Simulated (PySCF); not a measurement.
C₇H₁₅F: geometry relaxation

The run: geometry relaxation of C₇H₁₅F, SMILES CCC(F)(CC)CC. Method and program: PBE0-D3(BJ)/def2-SVP geometry optimisation from a GFN2-xTB Hessian, gas phase (PySCF 2.14.0).

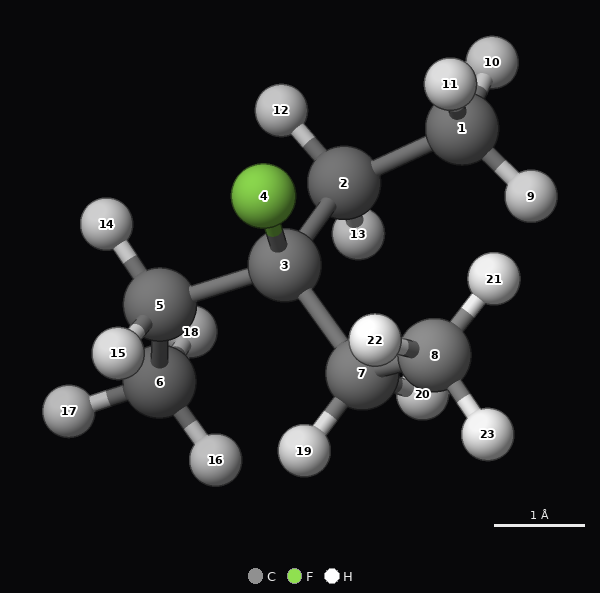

*The starting structure (ball-and-stick view, seen at a tilt; atoms are numbered from 1 in the order of the input).*

Bond lengths as drawn: C–C 1.52 to 1.54 Å, C–F 1.40 Å and C–H 1.09 Å.

**The input**
```
{"job": {"kind": "geom", "xc": "PBE0", "basis": "def2-SVP", "d3": "d3bj", "grid": 1, "maxiter": 40}, "charge": 0, "multiplicity": 1}
C      2.013155    -1.260560    -0.193367
C      1.405096     0.101732     0.120263
C     -0.079370     0.057395     0.505769
F     -0.178632    -0.752131     1.643811
C     -0.570534     1.441545     0.961723
C     -0.548449     2.514813    -0.118668
C     -0.985868    -0.530245    -0.594468
C     -1.296979    -2.014829    -0.421946
H      1.597488    -1.676524    -1.107431
H      3.088406    -1.160263    -0.324748
H      1.830057    -1.950621     0.626353
H      1.948998     0.542727     0.959080
H      1.517981     0.759545    -0.741859
H      0.049537     1.759057     1.803431
H     -1.589868     1.319943     1.336450
H     -1.115690     2.204952    -0.992645
H     -0.992318     3.428946     0.268529
H      0.468658     2.740406    -0.427906
H     -1.934625     0.010796    -0.594956
H     -0.507768    -0.364725    -1.561114
H     -0.391946    -2.613562    -0.406166
H     -1.829205    -2.182938     0.510529
H     -1.923553    -2.352552    -1.244607
```

The first line tells a small driver script what to run in PySCF; the rest is the geometry in Å.

Run as:
```bash
OMP_NUM_THREADS=1 python <driver script> task.json out
```

**Output**
```
step      E/eV     max force
  0    -10202.57832   0.8274
  1    -10202.63494   0.2077
  2    -10202.63292   0.1382
  3    -10202.63667   0.0536
  4    -10202.63747   0.0231
```

**Trajectory as extended XYZ (Å, eV, eV/Å), 5 frames, from step=0 to step=4**
```
23
Properties=species:S:1:pos:R:3:forces:R:3 step=0 energy=-10202.57832
C     2.0132   -1.2606   -0.1934   -0.1950   0.6220   0.1330
C     1.4051    0.1017    0.1203   -0.4210  -0.7040   0.1080
C    -0.0794    0.0574    0.5058    0.0500   0.4100   0.1510
F    -0.1786   -0.7521    1.6438    0.0160  -0.0040  -0.0670
C    -0.5705    1.4415    0.9617    0.2470  -0.1840  -0.6030
C    -0.5484    2.5148   -0.1187   -0.0270  -0.4290   0.5250
C    -0.9859   -0.5302   -0.5945    0.1990  -0.4220   0.5350
C    -1.2970   -2.0148   -0.4219    0.1090   0.6220  -0.0860
H     1.5975   -1.6765   -1.1074   -0.1270  -0.2580  -0.3750
H     3.0884   -1.1603   -0.3247    0.4220  -0.0460  -0.0900
H     1.8301   -1.9506    0.6264   -0.0600  -0.3130   0.2910
H     1.9490    0.5427    0.9591    0.1250   0.2480   0.2200
H     1.5180    0.7595   -0.7419    0.0660   0.3020  -0.2360
H     0.0495    1.7591    1.8034    0.1470   0.0240   0.3010
H    -1.5899    1.3199    1.3364   -0.2780  -0.1030   0.1620
H    -1.1157    2.2050   -0.9926   -0.2410  -0.0570  -0.4170
H    -0.9923    3.4289    0.2685   -0.1620   0.4080   0.0580
H     0.4687    2.7404   -0.4279    0.4030   0.1470  -0.1940
H    -1.9346    0.0108   -0.5950   -0.2530   0.2280  -0.0990
H    -0.5078   -0.3647   -1.5611    0.0640   0.1440  -0.3630
H    -0.3919   -2.6136   -0.4062    0.3300  -0.3220   0.0050
H    -1.8292   -2.1829    0.5105   -0.1740  -0.1140   0.3470
H    -1.9236   -2.3526   -1.2446   -0.2400  -0.1980  -0.3090
23
Properties=species:S:1:pos:R:3:forces:R:3 step=1 energy=-10202.63494
C     2.0046   -1.2778   -0.1688    0.0180  -0.0730  -0.0200
C     1.3959    0.0755    0.1474    0.0080   0.1190   0.0010
C    -0.0856    0.0707    0.5193   -0.0060  -0.0560   0.0000
F    -0.2082   -0.7245    1.6659    0.0010   0.0320  -0.0230
C    -0.5559    1.4600    0.9471   -0.0340  -0.0060   0.0820
C    -0.5606    2.5222   -0.1372    0.0280   0.0670  -0.1050
C    -0.9993   -0.5236   -0.5694    0.0360   0.0610  -0.0970
C    -1.2591   -2.0190   -0.4554   -0.0180  -0.1490   0.0860
H     1.6055   -1.7037   -1.1024    0.0090   0.0020   0.0260
H     3.0953   -1.1934   -0.2906   -0.0130   0.0020   0.0060
H     1.8094   -1.9913    0.6456    0.0050   0.0020  -0.0180
H     1.9373    0.5306    0.9957   -0.0270  -0.0140  -0.0290
H     1.5332    0.7581   -0.7091   -0.0060  -0.0270   0.0470
H     0.0783    1.7820    1.7909   -0.0150  -0.0170  -0.0230
H    -1.5741    1.3364    1.3572    0.0570  -0.0070  -0.0170
H    -1.1890    2.2320   -0.9965    0.0430   0.0240   0.0600
H    -0.9594    3.4716    0.2542    0.0180  -0.0440  -0.0260
H     0.4538    2.7283   -0.5193   -0.0860  -0.0120   0.0250
H    -1.9726   -0.0018   -0.5332    0.0570  -0.0360   0.0000
H    -0.5656   -0.2841   -1.5596   -0.0710  -0.0220   0.1220
H    -0.3399   -2.6228   -0.5465   -0.1480   0.1070   0.0100
H    -1.7156   -2.2619    0.5208    0.0830   0.0450  -0.1850
H    -1.9537   -2.3409   -1.2499    0.0620   0.0040   0.0750
23
Properties=species:S:1:pos:R:3:forces:R:3 step=2 energy=-10202.63292
C     2.0093   -1.2721   -0.1897    0.0140  -0.0390   0.0080
C     1.4003    0.0794    0.1427    0.0260   0.0520  -0.0180
C    -0.0802    0.0675    0.5148    0.0000  -0.0270  -0.0070
F    -0.1993   -0.7326    1.6570   -0.0050   0.0000   0.0150
C    -0.5558    1.4520    0.9505   -0.0210   0.0190   0.0400
C    -0.5639    2.5224   -0.1278    0.0070   0.0110  -0.0230
C    -0.9876   -0.5275   -0.5782   -0.0310   0.0360  -0.0060
C    -1.2775   -2.0136   -0.4347   -0.0100   0.0530  -0.0590
H     1.5909   -1.7010   -1.1134    0.0060   0.0130   0.0150
H     3.0968   -1.1821   -0.3359   -0.0230   0.0010   0.0060
H     1.8369   -1.9889    0.6276    0.0030   0.0190  -0.0190
H     1.9416    0.5261    0.9947   -0.0120  -0.0130  -0.0140
H     1.5357    0.7718   -0.7056   -0.0050  -0.0270   0.0250
H     0.0762    1.7691    1.7974   -0.0120  -0.0030  -0.0190
H    -1.5724    1.3188    1.3591    0.0220   0.0040  -0.0120
H    -1.1766    2.2299   -0.9950    0.0010  -0.0040   0.0100
H    -0.9815    3.4623    0.2628    0.0040  -0.0060   0.0040
H     0.4490    2.7462   -0.4961   -0.0050  -0.0050   0.0000
H    -1.9493    0.0123   -0.5721   -0.0040   0.0020   0.0020
H    -0.5364   -0.3186   -1.5614    0.0200   0.0100  -0.0300
H    -0.3655   -2.6186   -0.4112    0.1020  -0.0720  -0.0080
H    -1.8228   -2.2109    0.4937   -0.0510  -0.0370   0.1230
H    -1.8934   -2.3691   -1.2731   -0.0280   0.0140  -0.0330
23
Properties=species:S:1:pos:R:3:forces:R:3 step=3 energy=-10202.63667
C     2.0046   -1.2792   -0.1773   -0.0030   0.0110   0.0040
C     1.3973    0.0751    0.1504   -0.0080  -0.0200  -0.0040
C    -0.0845    0.0697    0.5202   -0.0050   0.0190   0.0010
F    -0.2098   -0.7237    1.6665    0.0010  -0.0030  -0.0050
C    -0.5519    1.4608    0.9491    0.0010  -0.0050  -0.0210
C    -0.5643    2.5216   -0.1398    0.0050  -0.0040   0.0080
C    -0.9982   -0.5217   -0.5690    0.0100  -0.0220  -0.0050
C    -1.2609   -2.0174   -0.4512   -0.0020   0.0530   0.0080
H     1.6023   -1.6987   -1.1116    0.0010  -0.0020   0.0010
H     3.0944   -1.1932   -0.3014    0.0030  -0.0020   0.0010
H     1.8124   -1.9985    0.6321    0.0000   0.0000   0.0010
H     1.9367    0.5205    1.0030    0.0000   0.0030   0.0040
H     1.5369    0.7638   -0.6984    0.0020   0.0040  -0.0020
H     0.0879    1.7829    1.7872    0.0000   0.0010   0.0010
H    -1.5652    1.3351    1.3655    0.0000   0.0020   0.0000
H    -1.1929    2.2262   -0.9944    0.0040   0.0050   0.0080
H    -0.9669    3.4683    0.2501    0.0030  -0.0010  -0.0070
H     0.4458    2.7319   -0.5242   -0.0130  -0.0050   0.0010
H    -1.9694    0.0003   -0.5341    0.0080  -0.0050   0.0000
H    -0.5655   -0.2847   -1.5560   -0.0130  -0.0020   0.0180
H    -0.3416   -2.6144   -0.4955    0.0320  -0.0150  -0.0100
H    -1.7550   -2.2491    0.5015   -0.0020  -0.0050   0.0250
H    -1.9177   -2.3528   -1.2666   -0.0250  -0.0070  -0.0260
23
Properties=species:S:1:pos:R:3:forces:R:3 step=4 energy=-10202.63747
C     2.0041   -1.2817   -0.1714   -0.0020   0.0100   0.0030
C     1.3962    0.0732    0.1530   -0.0040  -0.0200  -0.0020
C    -0.0860    0.0705    0.5210   -0.0020   0.0150  -0.0020
F    -0.2132   -0.7208    1.6683    0.0000  -0.0050   0.0010
C    -0.5508    1.4632    0.9474    0.0050   0.0000  -0.0190
C    -0.5645    2.5216   -0.1438   -0.0010  -0.0090   0.0150
C    -1.0020   -0.5202   -0.5662    0.0010  -0.0210   0.0070
C    -1.2559   -2.0181   -0.4575    0.0070   0.0120   0.0010
H     1.6085   -1.6999   -1.1092    0.0010  -0.0010   0.0020
H     3.0950   -1.1970   -0.2871   -0.0010  -0.0020   0.0010
H     1.8048   -2.0016    0.6358    0.0000   0.0020   0.0000
H     1.9338    0.5191    1.0065    0.0020   0.0020   0.0040
H     1.5387    0.7613   -0.6958    0.0020   0.0050  -0.0050
H     0.0911    1.7865    1.7833    0.0010   0.0020   0.0020
H    -1.5631    1.3396    1.3665   -0.0060   0.0020   0.0010
H    -1.1984    2.2268   -0.9943    0.0000   0.0020   0.0010
H    -0.9615    3.4708    0.2455    0.0010   0.0020  -0.0030
H     0.4441    2.7270   -0.5337   -0.0010  -0.0020  -0.0030
H    -1.9761   -0.0042   -0.5203    0.0090  -0.0060   0.0000
H    -0.5780   -0.2731   -1.5540   -0.0070   0.0000   0.0070
H    -0.3345   -2.6119   -0.5340   -0.0190   0.0130  -0.0020
H    -1.7239   -2.2618    0.5065    0.0130   0.0010  -0.0130
H    -1.9337   -2.3463   -1.2601    0.0010  -0.0020   0.0060
```

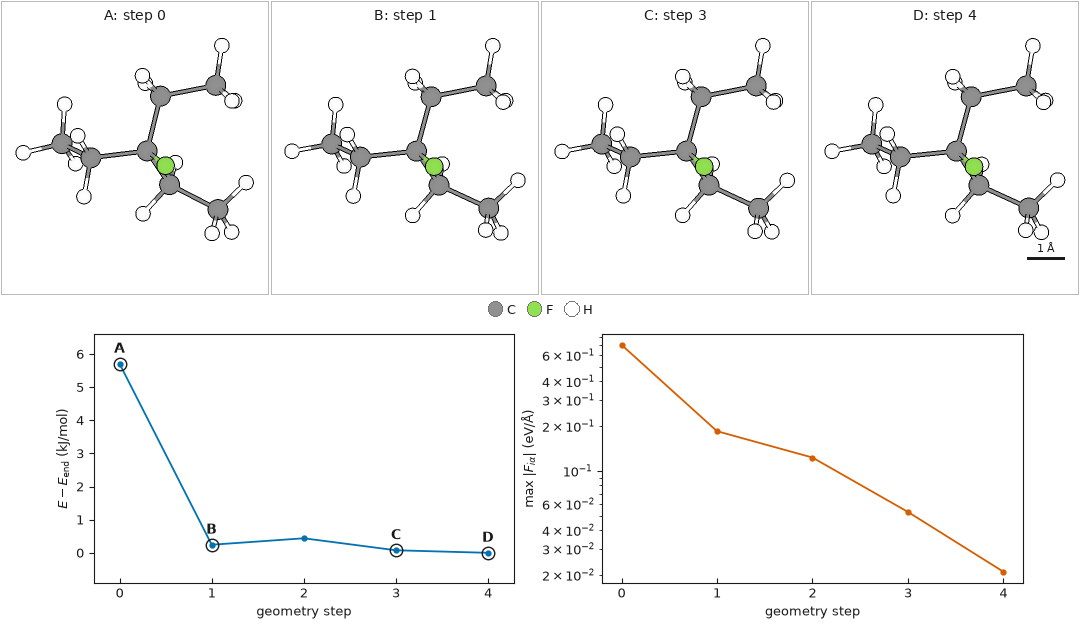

*Frames of the relaxation (ball-and-stick view, seen at a tilt) above the curves, on which the letters mark them (steps are counted from 0).*

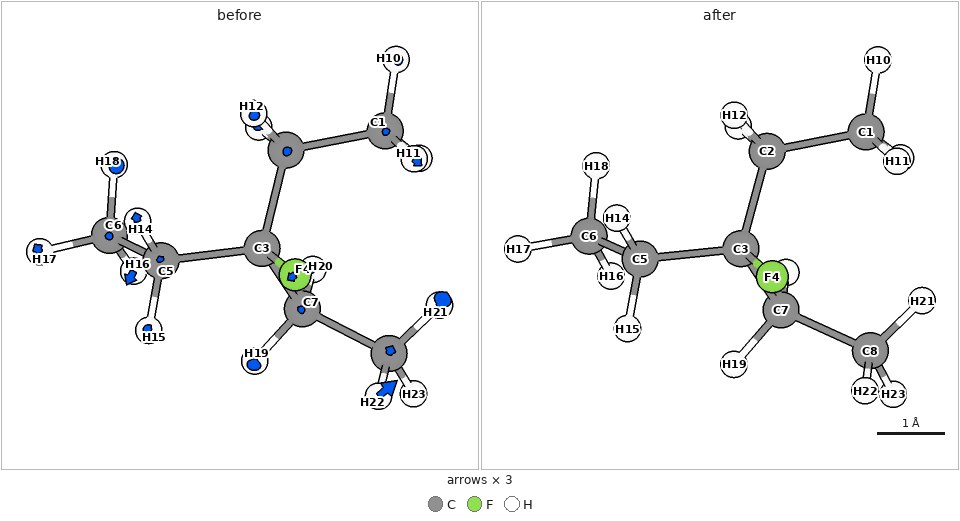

*Before (left) and after (right) the relaxation, at one scale (ball-and-stick view, seen at a tilt). The blue arrows give the displacements, magnified 3 times.*

Over 4 geometry steps the energy falls by 5.71 kJ/mol. Largest force component: 0.7 eV/Å at the start, 0.021 eV/Å at the end. The largest move after the best rigid fit is that of H21, 0.14 Å. Largest moves by element: H 0.14 Å, C 0.05 Å, F 0.05 Å. Distances before and after: C1–H10 1.088 → 1.100 Å, C3–C5 1.538 → 1.529 Å, C2–C3 1.534 → 1.527 Å, C1–C2 1.524 → 1.520 Å. (Atoms are counted from 1 in the order of the input.)

**Results in brief**

| quantity | value |
| --- | --- |
| outcome | converged |
| total energy | −374.940014 hartree |
| hardware | 1 CPU thread, shared host |
| wall time | 2.2 min |
| peak memory | 0.82 GiB |

Hardware: one thread of Arm Neoverse N1. The machine was shared with other jobs.
